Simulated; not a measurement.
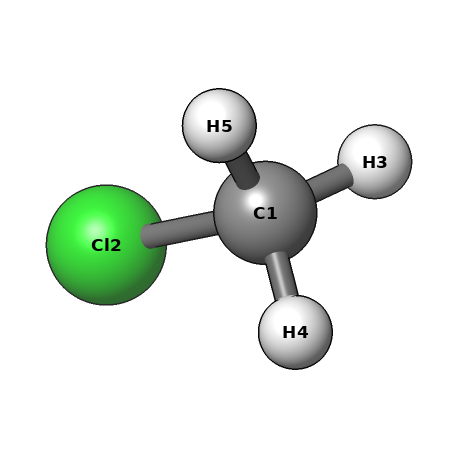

The atoms are numbered. The geometry was computed by an optimisation with PBE0-D4/def2-TZVP. No frequency run is at hand to confirm it as a minimum.

What are the angles Cl2–C1–H3, H3–C1–H4?

| angle | degrees |
| --- | --- |
| Cl2–C1–H3 | 108.6 |
| H3–C1–H4 | 110.3 |

Run time: the PBE0-D4/def2-TZVP relaxation behind this (5 atoms in its input) needed 2.3 s of wall time on 4 threads of Arm Neoverse V1. The host was shared, so the time is rough. The program was a development build.
